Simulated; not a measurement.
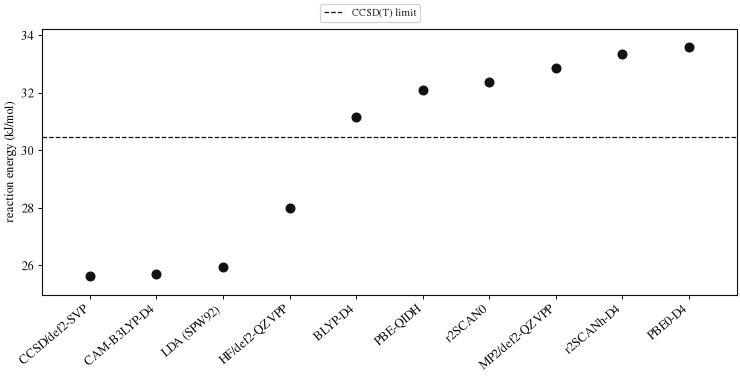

Electronic reaction energy of SiNH₃OClF (N[Si](O)(F)Cl) + NH₃ (N) → SiN₂H₅OF (N[Si](N)(O)F) + HCl (Cl) (SMILES in brackets) at several levels (functionals in def2-TZVPP unless a basis is named), isolated molecules at PBE0-D4 triple-zeta geometries, minima by their frequencies, no zero-point or thermal terms. The line is frozen-core CCSD(T) at the basis limit (MP2 extrapolated from triple and quadruple zeta, plus CCSD(T) less MP2 in a smaller set). PBE-QIDH holds a correlation term that converges slowly with the basis, so part of the distance to the limit is basis error. No dispersion term is added to PBE-QIDH and r2SCAN0. The distance of CCSD/def2-SVP and MP2/def2-QZVPP to the limit includes basis error.

Q: Which level comes closest to the line (CCSD(T) limit), and which misses most?

A: Closest BLYP-D4 (31.2 kJ/mol), against 30.5 kJ/mol; farthest CCSD/def2-SVP (25.6 kJ/mol).

Q: Give the values.

A:
```
         level  kJ/mol  less CCSD(T) limit
 CCSD/def2-SVP    25.6                −4.8
  CAM-B3LYP-D4    25.7                −4.8
   LDA (SPW92)    25.9                −4.5
 HF/def2-QZVPP    28.0                −2.5
       BLYP-D4    31.2                 0.7
      PBE-QIDH    32.1                 1.6
       r2SCAN0    32.4                 1.9
MP2/def2-QZVPP    32.9                 2.4
    r2SCANh-D4    33.3                 2.9
       PBE0-D4    33.6                 3.1
 CCSD(T) limit    30.5                 0.0
```
